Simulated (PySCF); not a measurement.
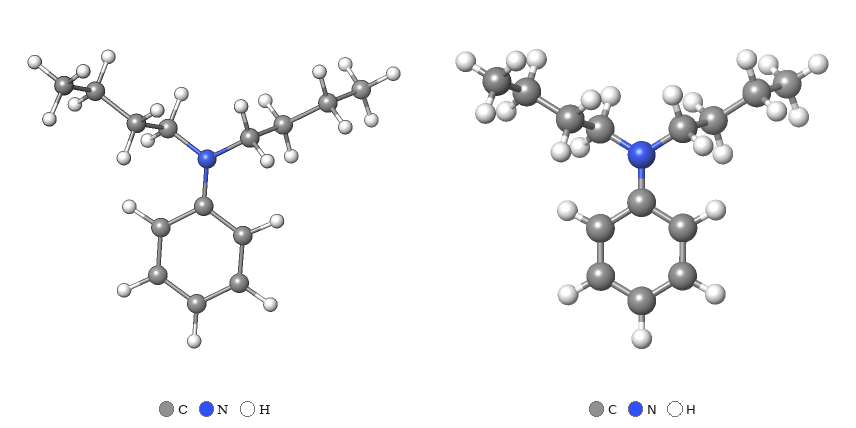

Two views of one molecule.

The geometry was computed by an optimisation with PBE0-D3(BJ)/def2-SVP. No frequency run is at hand to confirm it as a minimum.

Question: Give the formula.

Answer: C₁₄H₂₃N, 38 atoms: 14 carbon, 23 hydrogen and 1 nitrogen.

Question: Does it have rings?

Answer: Independent rings (smallest set): 1 of 6 members, 1 of them aromatic.

Question: Write the SMILES.

Answer: CCCCN(CCCC)c1ccccc1

Cost: the PBE0/pcSseg-2 NMR shielding run behind this (38 atoms in its input) needed 5.4 min on 2 threads of Intel Xeon Platinum 8259CL, with a peak memory of 2.4 GiB. The host was shared with other jobs.
